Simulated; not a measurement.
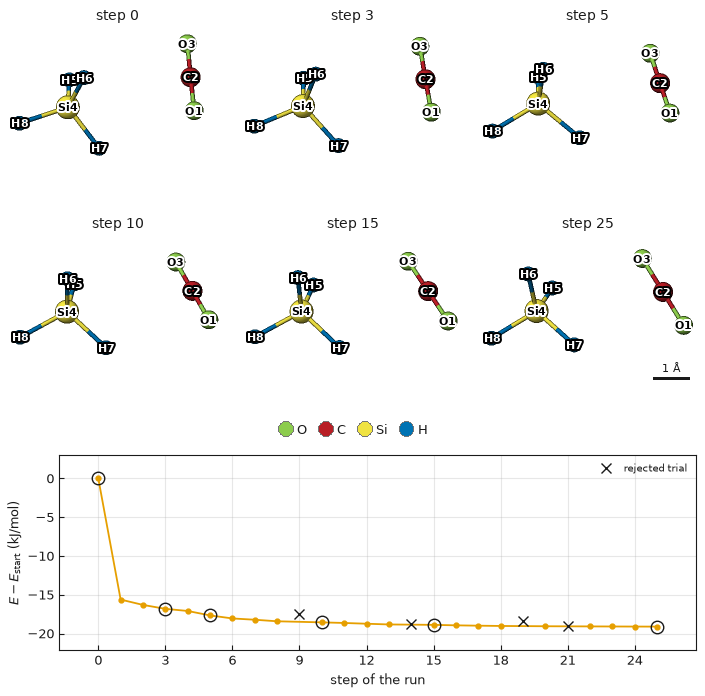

Frames of a relaxation of CH4O2Si (coarse preliminary run), marked on the history of the run. A ball-and-stick model, seen at a tilt.

Method: RKS PBE-D4/def2-SVP. Settings: force threshold 0.03 eV/Å; at most 250 steps.

Q: What happens along the run?

A: The largest move after the best rigid fit is that of H6, 0.80 Å. By element the largest moves are H 0.80 Å, O 0.70 Å, C 0.25 Å, Si 0.15 Å. Near-neighbour distances that change, for instance: Si4–H7 1.462 → 1.505 Å, Si4–H5 1.460 → 1.501 Å, C2–O3 1.144 → 1.175 Å, O1–C2 1.144 → 1.173 Å. After 21 accepted moves (25 points after the start) the energy has fallen by 19.1 kJ/mol. Largest force component: 3.4 eV/Å at the start, 0.00087 eV/Å at the end. The line search rejected the trial steps at points 9, 14, 19, 21 of the run, counted from 0. The forces were under the threshold at step 8 (counted from 0), but the run went on from there. Cost: 14 s on 4 threads of Arm Neoverse V2 (shared host). From step 0 to 3: H7 moves most (0.15 Å), energy −16.8 kJ/mol. From step 3 to 5: H7 moves most (0.30 Å), energy −0.85 kJ/mol. From step 5 to 10: O1 moves most (0.26 Å), energy −0.89 kJ/mol. From step 10 to 15: O1 moves most (0.19 Å), energy −0.32 kJ/mol. From step 15 to 25: O1 moves most (0.27 Å), energy −0.23 kJ/mol.

| step | E − E(0), kJ/mol | largest force component, eV/Å | note |
| --- | --- | --- | --- |
| 0 | 0.00 | 3.4067 |  |
| 1 | -15.62 | 0.1810 |  |
| 2 | -16.31 | 0.1411 |  |
| 3 | -16.82 | 0.0594 |  |
| 4 | -17.09 | 0.6006 |  |
| 5 | -17.67 | 0.1530 |  |
| 6 | -18.06 | 0.0717 |  |
| 7 | -18.22 | 0.1416 |  |
| 8 | -18.42 | 0.0067 |  |
| 9 | -17.52 | 0.8446 | rejected |
| 10 | -18.56 | 0.2018 |  |
| 11 | -18.64 | 0.1963 |  |
| 12 | -18.74 | 0.1479 |  |
| 13 | -18.83 | 0.1034 |  |
| 14 | -18.82 | 0.3088 | rejected |
| 15 | -18.88 | 0.0955 |  |
| 16 | -18.95 | 0.2079 |  |
| 17 | -18.99 | 0.0630 |  |
| 18 | -19.03 | 0.0035 |  |
| 19 | -18.42 | 0.7639 | rejected |
| 20 | -19.06 | 0.0579 |  |
| 21 | -19.03 | 0.2501 | rejected |
| 22 | -19.08 | 0.0556 |  |
| 23 | -19.09 | 0.0982 |  |
| 24 | -19.10 | 0.0563 |  |
| 25 | -19.11 | 0.0009 |  |

Limits of the set-up: the start holds two separate molecules, 3.0 Å apart at their closest, whose relative position is a soft coordinate.
